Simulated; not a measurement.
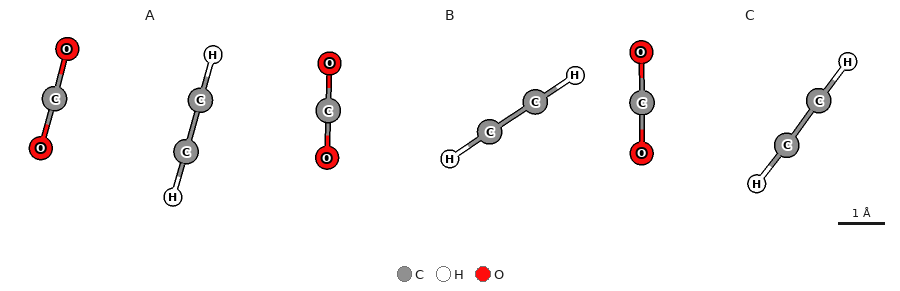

3 geometries from one relaxation of C3H2O2 (coarse preliminary run), in shuffled order. Style: ball-and-stick. Shown at a tilt.

These are results of RKS PBE-D4/def2-SVP, not measurements. Settings: force threshold 0.03 eV/Å; at most 250 steps.

Put them in the order of the run, from the start to the converged end.

Answer. B, C, A. They are steps 0, 7, 15, at +0.250 eV, +0.037 eV relative to the last. The energy falls by 0.250 eV in 15 geometry steps. The largest force component goes from 2.7 to 0.018 eV/Å. The forces were under the threshold at step 4 (counted from 0), but the run went on from there. An H atom moves most after the best rigid fit: 1.51 Å. By element the largest moves are H 1.51 Å, O 0.90 Å, C 0.78 Å. Near-neighbour distances that change, for instance: C–H 1.051 → 1.081 Å, C–O 1.144 → 1.174 Å, C–C 1.194 → 1.220 Å. Cost: 6 s on 4 threads of Intel Xeon 6975P-C, on a shared host.

Limits of the set-up: the start holds two separate molecules, 2.7 Å apart at their closest, whose relative position is a soft coordinate.
